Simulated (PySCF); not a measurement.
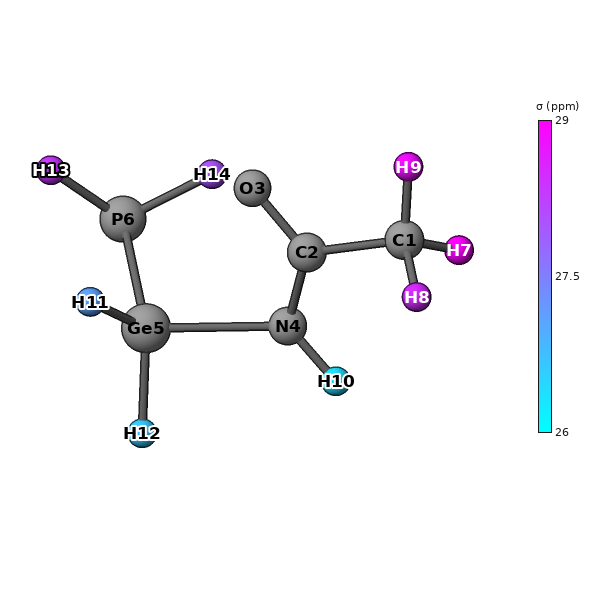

Atoms are coloured by their isotropic NMR shieldings (H only, the others grey). Geometry: a frame of a GFN2-xTB molecular-dynamics simulation, not a minimum. Properties computed with GIAO PBE0/pcSseg-1 NMR shielding, non-relativistic, gas phase (PySCF 2.14.0).

**Which H atom is the most shielded (lowest chemical shift)?**

H7 (28.96 ppm).

**Which H atom is the least shielded (highest chemical shift)?**

H10 (26.39 ppm).

**How wide is the range of H shifts?**

2.57 ppm.

Give the isotropic NMR shieldings of the H atoms atom by atom.

```
atom  σ (ppm)
  H7    28.96
  H8    28.48
  H9    28.80
 H10    26.39
 H11    27.10
 H12    26.63
 H13    28.37
 H14    28.02
```

Timing: the PBE0/pcSseg-1 NMR shielding run behind this (14 atoms in its input) took 59 s (wall time) on one thread (processor not recorded).
